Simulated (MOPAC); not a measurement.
**[C4H6CrS4]+ (SMILES CC1[S][Cr+]2([S]C(C)=[S]->2)<-[S]=1): PM6-D3**

Wanted: a structure relaxation of [C4H6CrS4]+. 

The results are computed with MOPAC 23.2.5.

10 further runs of the same task are left out: 3 that didn't finish, 7 set aside as unsound or not needed.

## (1) The structure to begin with

[C4H6CrS4]+ has 15 atoms, charge +1, and is taken as a quartet. SMILES: `CC1[S][Cr+]2([S]C(C)=[S]->2)<-[S]=1`. All atoms were displaced at random from a relaxed shape. The run starts from this shape.

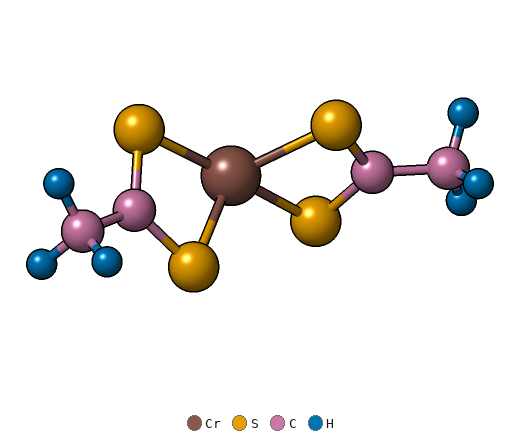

The structure, seen from a chosen angle (chromium brown, sulfur amber, carbon pink, hydrogen blue).

## (2) A geometry optimisation at PM6-D3

Contents of input.mop:

```
PM6-D3 GRADIENTS CYCLES=600 QUARTET DISP MULLIK GNORM=0.02 CHARGE=1 AUX(PRECISION=6) T=10M THREADS=1
job C4H6CrS4
CC1[S][Cr+]2([S]C(C)=[S]->2)<-[S]=1
Cr 0.000354 1 0.991522 1 -0.134463 1
S -1.526684 1 -0.454132 1 -1.093054 1
C -2.642712 1 0.160506 1 0.016725 1
C -4.055718 1 -0.290635 1 0.045385 1
S -2.008804 1 1.326860 1 1.048834 1
H -4.521603 1 0.046341 1 0.987265 1
H -4.120303 1 -1.364028 1 -0.038470 1
H -4.609048 1 0.124167 1 -0.813359 1
S 1.567484 1 -0.017966 1 1.251064 1
C 2.653079 1 0.153172 1 -0.064984 1
C 4.065811 1 -0.300140 1 0.025367 1
S 1.994085 1 0.873500 1 -1.418546 1
H 4.590524 1 -0.108742 1 -0.878978 1
H 4.081239 1 -1.374017 1 0.266129 1
H 4.572165 1 0.210979 1 0.875684 1
```

Started as:

```bash
$ mopac input.mop
```

input.out:

```text
MOPAC v23.2.5
PM6-D3 CALCULATION RESULTS
[...]
 *  GNORM      - EXIT WHEN GRADIENT NORM DROPS BELOW 0.020
[...]
           Empirical Formula: C4 H6 Cr S4  =    15 atoms
      MOLECULAR POINT GROUP   :   C1
[...]
 CYCLE:     1 TIME:   0.172 TIME LEFT: 10.00M  GRAD.:   103.389 HEAT:  212.5971
[...]
 CYCLE:   175 TIME:   0.039 TIME LEFT:  9.90M  GRAD.:     0.201 HEAT:  191.1089
[...]
     SCF FIELD WAS ACHIEVED
[...]
                              SUM =        191.10891 KCAL/MOL = FINAL HEAT OF FORMATION
          TOTAL ENERGY            =      -1451.34295 EV
          ELECTRONIC ENERGY       =      -6693.42069 EV
          CORE-CORE REPULSION     =       5242.07773 EV
          COSMO AREA              =        203.18 SQUARE ANGSTROMS
          COSMO VOLUME            =        215.39 CUBIC ANGSTROMS
          GRADIENT NORM           =          0.20133          =       0.05198 PER ATOM
          IONIZATION POTENTIAL    =         11.966292 EV
          ALPHA SOMO LUMO (EV)    =        -11.966 -5.409
          BETA  SOMO LUMO (EV)    =        -12.412 -5.183
          NO. OF ALPHA ELECTRONS  =         27
          NO. OF BETA  ELECTRONS  =         24
          MOLECULAR WEIGHT        =        234.3274         POINT GROUP:  C2
[...]
                             CARTESIAN COORDINATES
   1   Cr        0.004667741     0.762157299    -0.116698724
   2    S       -1.303340223    -0.659517426    -0.906129863
   3    C       -2.425056716     0.224036533     0.063161377
   4    C       -3.857070469    -0.013914234    -0.050388098
   5    S       -1.732933782     1.335965770     1.099523919
   6    H       -4.485537134     0.700893250     0.519688800
   7    H       -4.149271285    -1.022084905     0.319608380
   8    H       -4.231808484     0.022287143    -1.095124327
   9    S        1.311933949    -0.319701919     1.098393394
  10    C        2.433409520     0.192160329    -0.109050570
  11    C        3.865189038     0.002235198     0.075273871
  12    S        1.741836215     0.899277196    -1.454959703
  13    H        4.494727382     0.517806031    -0.678673311
[...]
              NET ATOMIC CHARGES AND DIPOLE CONTRIBUTIONS
  ATOM NO.   TYPE          CHARGE      No. of ELECS.   s-Pop       p-Pop       d-Pop
    1         Cr           0.595201        5.4048     0.34163     0.14952     4.91365
    2          S           0.029432        5.9706     1.91930     3.88965     0.16162
    3          C           0.135382        3.8646     1.18564     2.67898
    4          C          -0.540888        4.5409     1.08407     3.45682
    5          S          -0.072958        6.0730     1.92445     3.99128     0.15723
    6          H           0.213357        0.7866     0.78664
    7          H           0.221438        0.7786     0.77856
    8          H           0.216577        0.7834     0.78342
    9          S           0.029948        5.9701     1.91928     3.88911     0.16166
   10          C           0.135423        3.8646     1.18560     2.67898
   11          C          -0.540926        4.5409     1.08409     3.45684
   12          S          -0.073420        6.0734     1.92448     3.99176     0.15718
[...]
 DIPOLE           X         Y         Z       TOTAL
 POINT-CHG.     0.000    -0.770     0.124     0.780
 HYBRID        -0.000     0.461    -0.081     0.468
 SUM            0.000    -0.309     0.043     0.312
[...]
                    (S**2)  =    3.923827
[...]
 * JOB ENDED NORMALLY *
[...]
```

It took 6.6 s on 1 thread of Arm Neoverse N1, shared host.

Step by step:

```
step  energy from the first frame kept (eV)  largest force (eV/Å)
   0                                 0.0000                2.2148
   7                                -0.6370                0.6341
  14                                -0.8871                0.2924
  21                                -0.9175                0.0982
  28                                -0.9242                0.0190
  35                                -0.9253                0.0434
  42                                -0.9279                0.0596
  49                                -0.9294                0.0512
  56                                -0.9296                0.0078
  63                                -0.9298                0.0143
  70                                -0.9299                0.0096
  77                                -0.9300                0.0052
  84                                -0.9300                0.0091
  91                                -0.9301                0.0125
  98                                -0.9302                0.0446
 105                                -0.9303                0.0274
 112                                -0.9305                0.0091
 119                                -0.9306                0.0806
 126                                -0.9310                0.0581
 133                                -0.9315                0.0371
 140                                -0.9317                0.0080
 147                                -0.9319                0.0142
 154                                -0.9320                0.0061
 161                                -0.9319                0.0047
 168                                -0.9318                0.0079
 174                                -0.9318                0.0054
```

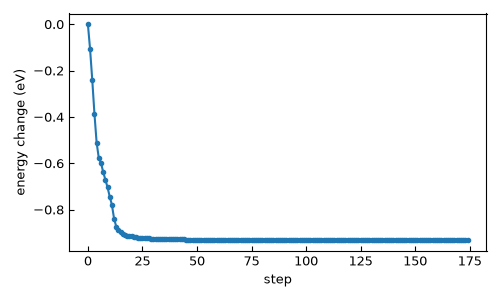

Energy along the run.

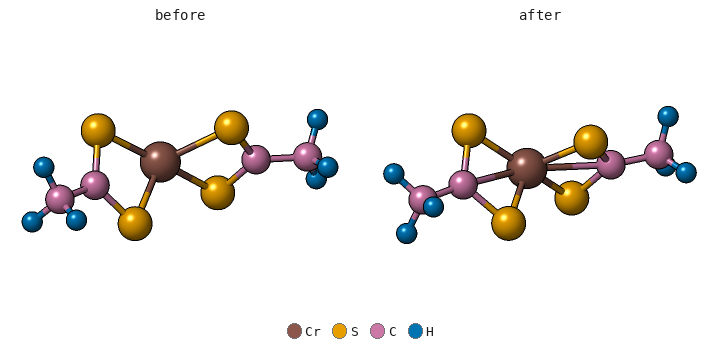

Before and after, at one scale.

After the run. Bond lengths: Cr1–S2 2.087 Å, S2–C3 1.726 Å, C3–C4 1.456 Å, Cr1–S5 2.197 Å, C3–S5 1.670 Å, Cr1–S9 2.087 Å, S9–C10 1.726 Å, C10–C11 1.456 Å, Cr1–S12 2.197 Å, C10–S12 1.670 Å, C4–H6 1.109 Å, C4–H7 1.113 Å, C4–H8 1.111 Å, C11–H13 1.109 Å, C11–H14 1.113 Å, C11–H15 1.110 Å. Some angles: Cr1–S2–C3 81.2°, S2–Cr1–S5 83.8°, S2–Cr1–S9 105.1°, S2–Cr1–S12 107.9°, S5–Cr1–S9 108.0°, S5–Cr1–S12 161.1°, S9–Cr1–S12 83.8°, S2–C3–C4 120.8°, S2–C3–S5 114.8°, C4–C3–S5 124.4°.

## (3) Summary of results

At PM6-D3:

```
                  quantity           value
   total energy at the end    -53.33587 Eh
HOMO energy (over α and β)       -11.97 eV
LUMO energy (over α and β)        -5.41 eV
         dispersion energy   -18.33 kJ/mol
         heat of formation  191.1 kcal/mol
                      ⟨S²⟩           3.924
```

At the final geometry: Bond lengths: Cr1–S2 2.087 Å, S2–C3 1.726 Å, C3–C4 1.456 Å, Cr1–S5 2.197 Å, C3–S5 1.670 Å, Cr1–S9 2.087 Å, S9–C10 1.726 Å, C10–C11 1.456 Å, Cr1–S12 2.197 Å, C10–S12 1.670 Å, C4–H6 1.109 Å, C4–H7 1.113 Å, C4–H8 1.111 Å, C11–H13 1.109 Å, C11–H14 1.113 Å, C11–H15 1.110 Å. Some angles: Cr1–S2–C3 81.2°, S2–Cr1–S5 83.8°, S2–Cr1–S9 105.1°, S2–Cr1–S12 107.9°, S5–Cr1–S9 108.0°, S5–Cr1–S12 161.1°, S9–Cr1–S12 83.8°, S2–C3–C4 120.8°, S2–C3–S5 114.8°, C4–C3–S5 124.4°. ⟨S²⟩ is 3.92 where a pure quartet has 3.75: the reference is spin-contaminated. The optimisation took 174 steps and changed the energy by -0.932 eV.
